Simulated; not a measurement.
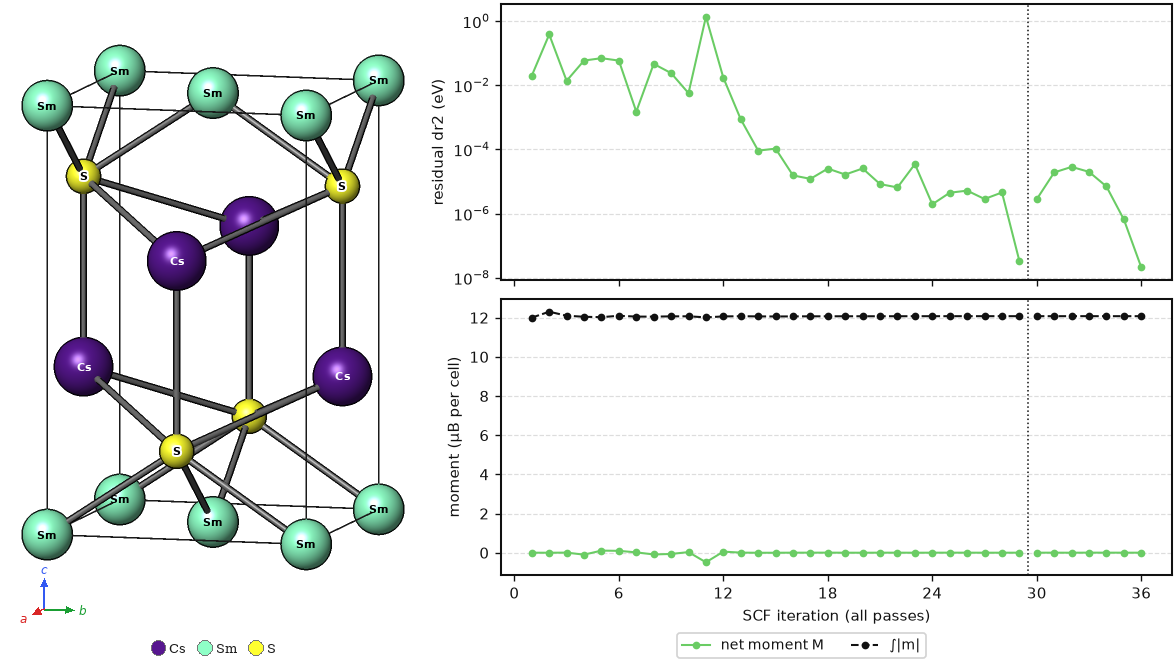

Beside the plot: the structure in its conventional cell.

The plot shows the SCF iterations of a calculation: density residual dr2, magnetic moments. The dotted line parts a first SCF on fewer bands from the closing SCF on all bands, which starts from the first one's density. The run starts from the density of an earlier run. dr2 is the charge part; the magnetisation has a residual of its own.

The run: CsSmS (P4/nmm, 6 atoms in the cell), by DFT, PAW plane waves, PBE; cutoff 420 eV, 5×5×3 k-mesh, Fermi–Dirac smearing of 0.1 eV, collinear spins.

Did the calculation converge?

Answer. The run converged; it took 36 iterations in all. There are 2 passes, of 29 and 7 iterations. In pass 1 (steps counted along the axis), the residual falls unevenly and jumps up by a factor of two or more 7 times on the way down, most sharply at step 11 (by a factor of about 200). The program keeps the magnetisation out of the quasi-Newton mixer until iteration 10 and then restarts the mixer with it. The state reached needn't be the lowest one.

What is the residual at the start and at the end?

Answer. It starts near 0.02 and ends near 2 × 10⁻⁸ eV.

What happens to the magnetisation?

Answer. The net moment stays near 0.00 μB per cell, with excursions between −0.49 and 0.11 on the way. ∫|m| ends at 12.1 μB, so the local moments cancel.

Timing: the run behind this (6 atoms in its input) took 1.8 min on one thread (processor not recorded). The program was a development build.
